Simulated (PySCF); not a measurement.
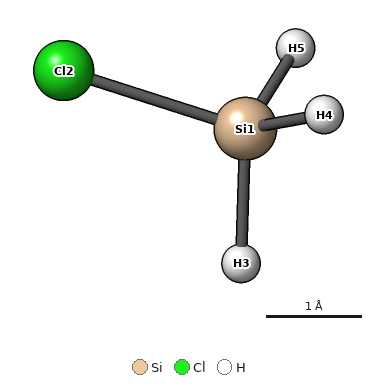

Fig. 1: The structure as given in the input (ball-and-stick view, seen at a tilt; atoms are numbered from 1 in the order of the input). Bond lengths as drawn: Cl–Si 2.05 Å and H–Si 1.48 Å.

**Single-point calculation of SiH$_{3}$Cl**

SiH$_{3}$Cl, computed with M06-2X/def2-TZVPP, RKS (PySCF 2.14.0).

The geometry was optimised with PBE0-D4/def2-TZVP.

Input file (input.py):
```python
from pyscf import gto, dft

system = gto.Mole()
system.atom = [
    ('Si', (-0.128847, 0.017095, -0.045628)),
    ('Cl', (1.827931, -0.500012, 0.301076)),
    ('H', (-0.958192, -0.511625, 1.061322)),
    ('H', (-0.550799, -0.575755, -1.335220)),
    ('H', (-0.222180, 1.493876, -0.100806)),
]
system.verbose = 3
system.max_memory = 1860
system.basis = 'def2-tzvpp'
system.build()

mf = dft.RKS(system)
mf.xc = 'm06-2x'
mf.grids.level = 5
mf.conv_tol = 1e-10
mf.kernel()
if not mf.converged:
    mf = mf.newton().run(mf.mo_coeff, mf.mo_occ)

e_final = mf.e_tot
print('E = %.10f Eh' % e_final)
```

Machine: 1 thread of Arm Neoverse V2, 24 GiB of memory available, shared host.

Command:
```bash
OMP_NUM_THREADS=1 python input.py
```

What the program printed:
```
converged SCF energy = -751.515399597985
E = -751.5153995980 Eh
```

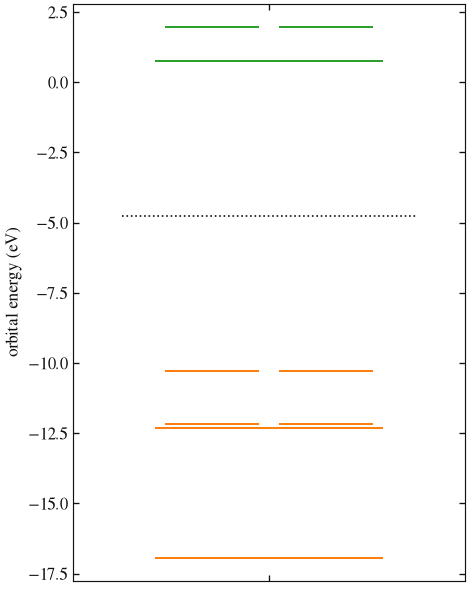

Fig. 2: Orbital energies near the frontier; the dotted line parts filled from empty levels, and levels within 0.02 eV of each other stand side by side. Highest filled −10.30 eV, lowest empty 0.75 eV, 11.05 eV apart.

Summary:

| quantity | value |
| --- | --- |
| outcome | converged |
| total energy | −751.515400 hartree |
| basis functions | 126 |
| HOMO | −10.30 eV |
| LUMO | 0.75 eV |
| dipole moment | 1.38 D |
| wall time | 33 s |
| peak memory | 0.77 GiB |
